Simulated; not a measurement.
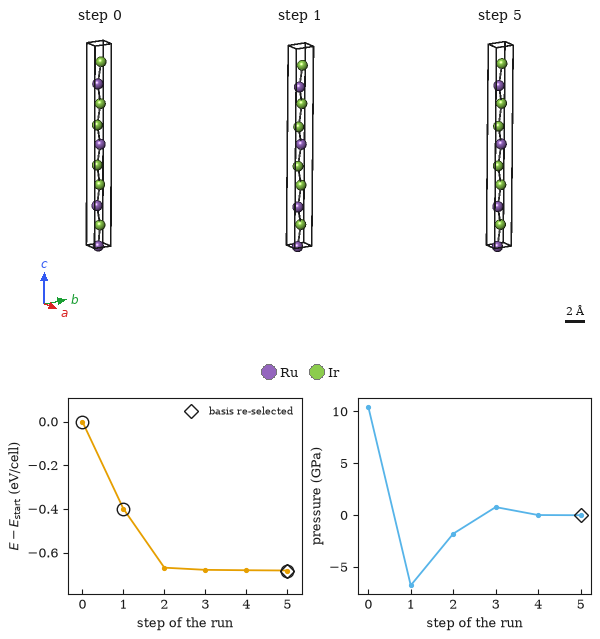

Frames of a relaxation of solid Ir3Ru2 (a generated structure, set up in P1) (coarse preliminary run), marked on the history of the run. The picture is a ball-and-stick view of the cell of the calculation, seen slightly off an axis.

All numbers below come from DFT PBE, scalar-relativistic, plane waves, PAW. Settings: plane-wave cutoff 420 eV; k-point mesh 12 × 12 × 1; occupations gaussian; smearing width 0.2 eV; no spin polarisation; cell and atoms relaxed; force threshold 0.025 eV/Å; at most 60 steps.

**What happens along the run?**

Over 4 accepted moves (5 points after the start) the energy falls by 0.681 eV per cell of the calculation. Largest force component: 2.2 eV/Å at the start, 0.0046 eV/Å at the end. The pressure goes from 10.46 to −0.01 GPa. At 1 point the geometry stayed and the basis and grid were re-selected for the new cell (energy shift of 1.2 meV per cell of the calculation at most each time). The largest move relative to the cell is that of a Ru atom, 0.13 Å in a general direction near [−1 −1 0]. By element the largest moves are Ru 0.13 Å, Ir 0.13 Å. The volume changes by +2.3 %, with a 2.708 → 2.739 Å (+1.1 %), b 2.690 → 2.739 Å (+1.8 %), c 22.086 → 21.906 Å (−0.8 %), α 91.1° → 90.0°, β 89.6° → 90.0°, γ 120.1° → 120.0°. Some distances before and after: Ir–Ru 2.861 → 2.675 Å, Ir–Ru 2.533 → 2.692 Å, Ir–Ir 2.616 → 2.769 Å, Ir–Ru 2.820 → 2.675 Å. The space group (tolerance 0.01 Å) goes from P1 (No. 1) to P-6m2 (No. 187). Energy changes below include the shifts from bases selected anew. From step 0 to 1: an Ir atom moves most (0.20 Å), volume +4.9 %, energy −0.399 eV per cell of the calculation. From step 1 to 5: an Ir atom moves most (0.07 Å), volume −2.5 %, energy −0.283 eV per cell of the calculation.

```json
{"step": "0", "E − E(0), meV/atom": "0.00", "largest force component, eV/Å": "2.1691", "pressure, GPa": "10.46", "volume, Å³/atom": "13.915", "note": ""}
{"step": "1", "E − E(0), meV/atom": "-39.87", "largest force component, eV/Å": "1.5275", "pressure, GPa": "-6.78", "volume, Å³/atom": "14.598", "note": ""}
{"step": "2", "E − E(0), meV/atom": "-66.85", "largest force component, eV/Å": "0.2910", "pressure, GPa": "-1.79", "volume, Å³/atom": "14.311", "note": ""}
{"step": "3", "E − E(0), meV/atom": "-67.85", "largest force component, eV/Å": "0.0221", "pressure, GPa": "0.77", "volume, Å³/atom": "14.201", "note": ""}
{"step": "4", "E − E(0), meV/atom": "-68.02", "largest force component, eV/Å": "0.0046", "pressure, GPa": "0.01", "volume, Å³/atom": "14.233", "note": ""}
{"step": "5", "E − E(0), meV/atom": "-68.15", "largest force component, eV/Å": "0.0046", "pressure, GPa": "-0.01", "volume, Å³/atom": "14.233", "note": "same geometry, new basis"}
```

Cost: the PBE cell relaxation behind this (10 atoms in its input) took 4.6 min on 4 threads of Intel Xeon at 2.5 GHz (Skylake/Cascade Lake), with a peak memory of 1.1 GiB. The command was `dft run input.yaml --threads 4 --pin off --max-ram 8192MiB --backend cpu --events-out ev --progress --plain --runs-dir out`. The host was shared with other jobs. The program was a development build.
